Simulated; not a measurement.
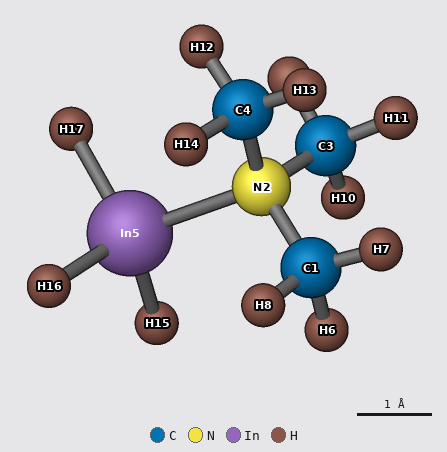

This is the input geometry for a relaxation of C3H12InN (coarse preliminary run). A ball-and-stick model, seen at a tilt.

The start comes from a force field.

Computed with RKS PBE-D4/def2-SVP.

The input:
```yaml
crystal:
  periodic: [false, false, false]
  atoms:
    - {symbol: C, position_ang: [-0.178900, 0.196700, -1.506400]}
    - {symbol: N, position_ang: [0.131000, -0.080000, -0.126600]}
    - {symbol: C, position_ang: [1.387400, 0.557800, 0.204000]}
    - {symbol: C, position_ang: [0.304800, -1.526700, 0.044300]}
    - {symbol: In, position_ang: [-1.370500, 0.666900, 1.150800]}
    - {symbol: H, position_ang: [-0.319800, 1.357100, -1.658800]}
    - {symbol: H, position_ang: [0.568200, -0.135300, -2.224400]}
    - {symbol: H, position_ang: [-1.166500, -0.200200, -1.790700]}
    - {symbol: H, position_ang: [1.699900, 0.353800, 1.315100]}
    - {symbol: H, position_ang: [1.357200, 1.662500, 0.130600]}
    - {symbol: H, position_ang: [2.227200, 0.186800, -0.420100]}
    - {symbol: H, position_ang: [0.506100, -1.783200, 1.117000]}
    - {symbol: H, position_ang: [0.963900, -1.942200, -0.631900]}
    - {symbol: H, position_ang: [-0.765300, -2.013800, -0.174700]}
    - {symbol: H, position_ang: [-1.496200, 2.449600, 0.964000]}
    - {symbol: H, position_ang: [-2.945200, -0.064900, 0.770400]}
    - {symbol: H, position_ang: [-0.922500, 0.314700, 2.877500]}
basis:
  gaussian: {orbitals: def2-SVP}
hamiltonian: {xc: pbe, dispersion: d4}
relax: {f_tol: 0.03, max_steps: 200}
```

Run as
```bash
dft run in.yaml --threads 4 --pin off --events-out ev --progress --plain --max-ram 11315MiB
```

What does the optimiser find from here?

The largest move after the best rigid fit is that of In5, 0.30 Å. Largest moves by element: In 0.30 Å, H 0.16 Å, C 0.07 Å, N 0.03 Å. Some distances before and after: N2–In5 2.108 → 2.435 Å, C4–H14 1.196 → 1.107 Å, C4–H13 1.032 → 1.116 Å, C1–H6 1.179 → 1.107 Å. Bond angles that change, for instance: N2–In5–H16 110.8° → 96.0°, N2–In5–H15 109.8° → 95.9°, N2–In5–H17 109.3° → 96.0°. Over 4 geometry steps the energy falls by 1.149 eV. Largest force component: 4.9 eV/Å at the start, 0.013 eV/Å at the end.

The structure at the end:

```xyz
17

C    -0.2185    0.2485   -1.5187
N     0.1607   -0.0813   -0.1361
C     1.4301    0.5650    0.2314
C     0.2345   -1.5377    0.0582
In   -1.5712    0.7839    1.3414
H    -0.3141    1.3462   -1.6267
H     0.5407   -0.1206   -2.2485
H    -1.1968   -0.2119   -1.7564
H     1.6699    0.3406    1.2886
H     1.3343    1.6624    0.1210
H     2.2693    0.2098   -0.4127
H     0.4759   -1.7605    1.1154
H     1.0142   -1.9970   -0.5947
H    -0.7455   -1.9947   -0.1792
H    -1.3937    2.4655    0.8639
H    -2.8856   -0.1599    0.6570
H    -0.8235    0.2412    2.8360
```

The end point in the same view:

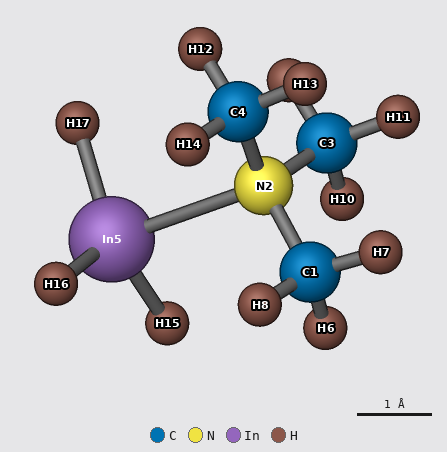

The run behind this (17 atoms in its input) took 11 s of wall time on 4 threads of Arm Neoverse V2. The host was shared with other jobs. The program was a development build.
